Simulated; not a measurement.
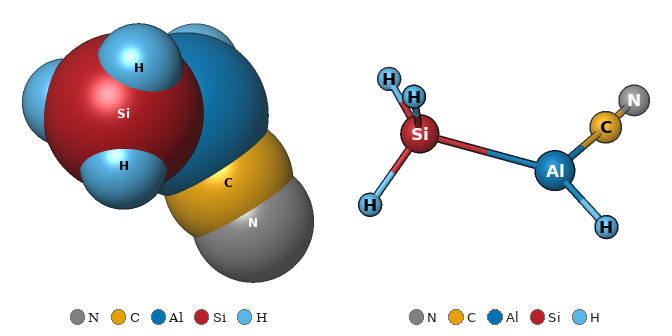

Source: calculation with the program.

Two views of one molecule.

Question: Which formula does it have?

Answer: CH4AlNSi, 8 atoms: 1 carbon, 4 hydrogen, 1 aluminium, 1 nitrogen and 1 silicon.

Question: How many atoms are distinct by symmetry?

Answer: 7: 1 N, 1 C, 1 Al, 1 Si, 1 H, 2 H, 1 H.

Question: Which point group does it belong to?

Answer: Cs.

Question: How many bonds of each kind are drawn?

Answer: 3 Si–H, 1 C–N, 1 Al–H, 1 C–Al, 1 Al–Si. Sticks follow a distance rule.

Cost: the PBE0-D4/def2-TZVP run behind this (8 atoms in its input) took 19 s (wall time) on 2 threads of Arm Neoverse V1. The host was shared, so the time is rough. The program was a development build.
